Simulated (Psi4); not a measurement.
**B2H4F− (SMILES B[BH2-]F) at HSE06/aug-cc-pVDZ**

Aim: the vertical singlet–triplet gap of B2H4F− at HSE06/aug-cc-pVDZ, from 2 runs. 

The results are computed with Psi4 1.11.

6 further runs of the same task are left out: 5 that didn't finish, 1 set aside as unsound or not needed.

## Step 1: Starting point

B2H4F−: 7 atoms, total charge -1, spin state singlet. As SMILES, `B[BH2-]F`. Geometry: relaxed at GFN2-xTB.

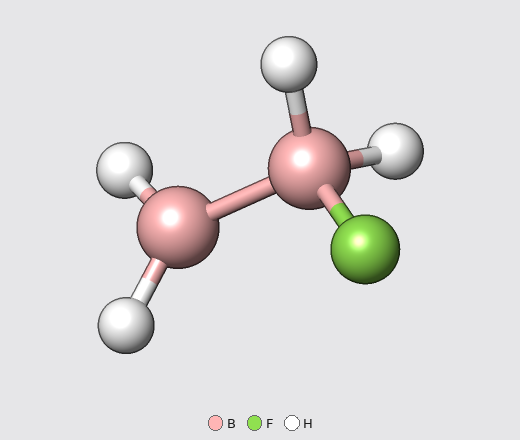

The structure, seen from a chosen angle (boron pink, fluorine green, hydrogen white).

## Step 2: The energy at HSE06/aug-cc-pVDZ

job.json reads:

```json
{
  "schema_name": "qcschema_input",
  "schema_version": 1,
  "molecule": {
    "schema_name": "qcschema_molecule",
    "schema_version": 2,
    "symbols": ["B", "B", "F", "H", "H", "H", "H"],
    "geometry": [-1.05350342, -1.03383137, -1.14630787, 0.69704438, 0.74120728, 0.82157733, 3.46520969, 0.41022175, 0.56502811, -3.31250092, -0.92262099, -1.11289751, -0.31273078, -2.50222416, -2.69159361, 0.21163043, 0.28419591, 3.0601469, 0.30483172, 3.02307047, 0.50406555],
    "molecular_charge": -1,
    "molecular_multiplicity": 1,
    "fix_symmetry": "c1"
  },
  "driver": "energy",
  "model": {
    "method": "hse06",
    "basis": "aug-cc-pVDZ"
  },
  "keywords": {
    "puream": true,
    "e_convergence": 1e-09,
    "d_convergence": 1e-08,
    "scf_type": "pk",
    "dft_radial_points": 99,
    "dft_spherical_points": 590,
    "scf_properties": ["QUADRUPOLE", "DIPOLE", "MULLIKEN_CHARGES"]
  }
}
```

On the command line:

```
$ psi4 --qcschema job.json -n 1 --memory 1600MB
```

stdout:

```text
[...]
  Running in c1 symmetry.
[...]
  Nuclear repulsion =   54.246339671864021
[...]
  Multiplicity = 1
[...]
  Nalpha       = 12
  Nbeta        = 12
[...]
    Number of basis functions: 105
[...]
   @RKS iter   1:  -151.53698934762843   -6.23077e-01   6.17487e-03 DIIS/ADIIS
[...]
   @RKS iter  11:  -151.83299373726456   -1.41256e-11   5.71362e-09 DIIS
[...]
    Orbital Energies [Eh]
    ---------------------
    Doubly Occupied:
       1A    -24.493011     2A     -6.559804     3A     -6.525332
       4A     -0.917912     5A     -0.328667     6A     -0.266946
       7A     -0.188663     8A     -0.180615     9A     -0.161777
      10A     -0.130235    11A     -0.063763    12A     -0.036579
[...]
  @RKS Final Energy:  -151.83299373726456
   => Energetics <=
    Nuclear Repulsion Energy =             54.2463396718640212
    One-Electron Energy =                -321.1824797271463012
    Two-Electron Energy =                 130.7279156179970698
    DFT Exchange-Correlation Energy =     -15.6247692999793450
    Empirical Dispersion Energy =           0.0000000000000000
    VV10 Nonlocal Energy =                  0.0000000000000000
    Total Energy =                       -151.8329937372645588
[...]
 Multipole Moments:
 ------------------------------------------------------------------------------------
     Multipole            Electronic (a.u.)      Nuclear  (a.u.)        Total (a.u.)
 ------------------------------------------------------------------------------------
 L = 1.  Multiply by 2.5417464519 to convert [e a0] to [Debye]
 Dipole X            :          4.0495943           -3.7130195            0.3365748
 Dipole Y            :         -0.1000266           -0.1624810           -0.2625076
 Dipole Z            :          0.0423302           -0.3104543           -0.2681242
 Magnitude           :                                                    0.5040668
 L = 2.  Multiply by 1.3450342976 to convert [e a0^2] to [Debye ang]
 Quadrupole XX       :       -121.6421162           97.7914666          -23.8506496
 Quadrupole XY       :        -24.0316045           23.2553054           -0.7762991
[...]
  Mulliken Charges: (a.u.)
   Center  Symbol    Alpha    Beta     Spin     Total
       1     B     3.35705  3.35705  0.00000 -1.71411
       2     B     2.97925  2.97925  0.00000 -0.95850
       3     F     4.82752  4.82752  0.00000 -0.65504
       4     H     0.15914  0.15914  0.00000  0.68171
       5     H     0.16086  0.16086  0.00000  0.67827
       6     H     0.25754  0.25754  0.00000  0.48492
       7     H     0.25862  0.25862  0.00000  0.48276
   Total alpha = 12.00000, Total beta = 12.00000, Total charge = -1.00000
[...]
```

The result, in JSON:

```text
{
 "driver": "energy",
 "model": {
  "method": "hse06",
  "basis": "aug-cc-pVDZ"
 },
 "success": true,
 "return_result": -151.83299373726456,
 "properties": {
  "calcinfo_nbasis": 105,
  "calcinfo_nmo": 105,
  "calcinfo_nalpha": 12,
  "calcinfo_nbeta": 12,
  "calcinfo_natom": 7,
  "nuclear_repulsion_energy": 54.24633967186402,
  "return_energy": -151.83299373726456,
  "scf_one_electron_energy": -321.1824797271463,
  "scf_two_electron_energy": 130.72791561799707,
  "scf_xc_energy": -15.624769299979345,
  "scf_dipole_moment": [0.33657476889280513, -0.26250758442812305, -0.26812415213263413],
  "scf_total_energy": -151.83299373726456,
  "scf_iterations": 11
 }
}
```

Run time: 83 s. Hardware: 1 thread of Intel Xeon Platinum 8259CL at 2.50GHz (Skylake/Cascade Lake), shared host; peak memory 0.79 GiB.

## Step 3: The triplet: energy and gradient at UHSE06/aug-cc-pVDZ

b2fh4.xyz reads:

```xyz
7
B2FH4
B     -0.557490    -0.547080    -0.606600
B      0.368860     0.392230     0.434760
F      1.833710     0.217080     0.299000
H     -1.752900    -0.488230    -0.588920
H     -0.165490    -1.324120    -1.424330
H      0.111990     0.150390     1.619360
H      0.161310     1.599740     0.266740
```

b2fh4.py reads:

```python
import psi4

psi4.set_memory('1600 MB')
psi4.set_num_threads(1)
psi4.set_output_file('run.log', False)

with open('b2fh4.xyz') as f:
    atoms = ''.join(f.readlines()[2:])
m = psi4.geometry('-1 3\n' + atoms + 'symmetry c1')

options = {'basis': 'aug-cc-pVDZ', 'reference': 'uks', 'puream': True, 'e_convergence': 1e-09, 'd_convergence': 1e-08, 'scf_type': 'pk', 'dft_radial_points': 99, 'dft_spherical_points': 590, 'maxiter': 200}
psi4.set_options(options)

result, w = psi4.gradient("hse06", molecule=m, return_wfn=True)
psi4.oeprop(w, "QUADRUPOLE", "MULLIKEN_CHARGES", "DIPOLE", title="HSE06")
print('gradient / Eh bohr^-1')
print(result.np.round(6))
print(f'energy = {w.energy():.10f} Eh')
```

On the command line:

```
$ python b2fh4.py
```

run.log:

```text
[...]
  Running in c1 symmetry.
[...]
  Nuclear repulsion =   54.246339642168934
[...]
  Multiplicity = 3
[...]
  Nalpha       = 13
  Nbeta        = 11
[...]
    Number of basis functions: 105
[...]
   @UKS iter   1:  -151.28463858353217   -3.70726e-01   6.50838e-03 ADIIS/DIIS
[...]
   @UKS iter  15:  -151.73057873653028   -1.67404e-11   8.36516e-09 DIIS
[...]
   @S^2 Observed:                2.006786915E+00
[...]
  @UKS Final Energy:  -151.73057873653028
   => Energetics <=
    Nuclear Repulsion Energy =             54.2463396421689339
    One-Electron Energy =                -320.1443285038983504
    Two-Electron Energy =                 129.7468379520343547
    DFT Exchange-Correlation Energy =     -15.5794278268352144
    Empirical Dispersion Energy =           0.0000000000000000
    VV10 Nonlocal Energy =                  0.0000000000000000
    Total Energy =                       -151.7305787365302763
[...]
  -Total Gradient:
     Atom            X                  Y                   Z
    ------   -----------------  -----------------  -----------------
       1        0.043438287713     0.036112352176     0.040368125011
       2       -0.069633204224    -0.043532290889    -0.048842261855
       3        0.024097615003     0.003096395614     0.004074887910
       4        0.008207256494    -0.012604468969    -0.013207288333
       5       -0.022057142948     0.001729361731     0.001006679705
       6        0.008236733697     0.015477393350     0.000881338663
       7        0.007745038901    -0.000274645695     0.015723450911
[...]
 Multipole Moments:
 ------------------------------------------------------------------------------------
     Multipole            Electronic (a.u.)      Nuclear  (a.u.)        Total (a.u.)
 ------------------------------------------------------------------------------------
 L = 1.  Multiply by 2.5417464519 to convert [e a0] to [Debye]
 Dipole X            :          4.7963161           -3.7130195            1.0832966
 Dipole Y            :          0.6489929           -0.1624810            0.4865120
 Dipole Z            :          0.8711957           -0.3104543            0.5607413
 Magnitude           :                                                    1.3132616
 L = 2.  Multiply by 1.3450342976 to convert [e a0^2] to [Debye ang]
 Quadrupole XX       :       -123.2242526           97.7914667          -25.4327859
 Quadrupole XY       :        -25.4100959           23.2553053           -2.1547906
[...]
  Mulliken Charges: (a.u.)
   Center  Symbol    Alpha    Beta     Spin     Total
       1     B     4.38652  2.79477  1.59176 -2.18129
       2     B     2.99435  2.88425  0.11009 -0.87860
       3     F     4.82819  4.73678  0.09141 -0.56497
       4     H     0.10841  0.12771 -0.01930  0.76388
       5     H     0.10527  0.10457  0.00070  0.79016
       6     H     0.28803  0.17556  0.11247  0.53640
       7     H     0.28922  0.17635  0.11287  0.53442
   Total alpha = 13.00000, Total beta = 11.00000, Total charge = -1.00000
```

Standard output:

```text
gradient / Eh bohr^-1
[[ 0.043438  0.036112  0.040368]
 [-0.069633 -0.043532 -0.048842]
 [ 0.024098  0.003096  0.004075]
 [ 0.008207 -0.012604 -0.013207]
 [-0.022057  0.001729  0.001007]
 [ 0.008237  0.015477  0.000881]
 [ 0.007745 -0.000275  0.015723]]
energy = -151.7305787365 Eh
```

It took 2.8 min on 1 thread of Intel Xeon Platinum 8259CL at 2.50GHz (Skylake/Cascade Lake), shared host; peak memory 0.78 GiB.

## Step 4: What came out

At HSE06/aug-cc-pVDZ:

| quantity | value |
| --- | --- |
| singlet: total energy | -151.83299 Eh |
| singlet: HOMO energy | -1.00 eV |
| singlet: LUMO energy | 3.08 eV |
| singlet: HOMO–LUMO gap (to an unbound level, set by the basis) | 4.07 eV |
| triplet: total energy | -151.73058 Eh |
| triplet: HOMO energy (highest over α and β) | 1.49 eV |
| triplet: ⟨S²⟩ | 2.007 |
| triplet: largest force on an atom | 4.913 eV/Å |
| vertical energy of the triplet above the singlet | 2.787 eV |

What this shows: At this shape the triplet lies 2.79 eV (269 kJ/mol) above the singlet. Mulliken charges (singlet) run from -1.71 on B1 to +0.68 on H4; in a basis this large or diffuse they mean little. The HOMO (triplet) lies at positive energy, 1.49 eV; only total energies tell whether the electron is bound.
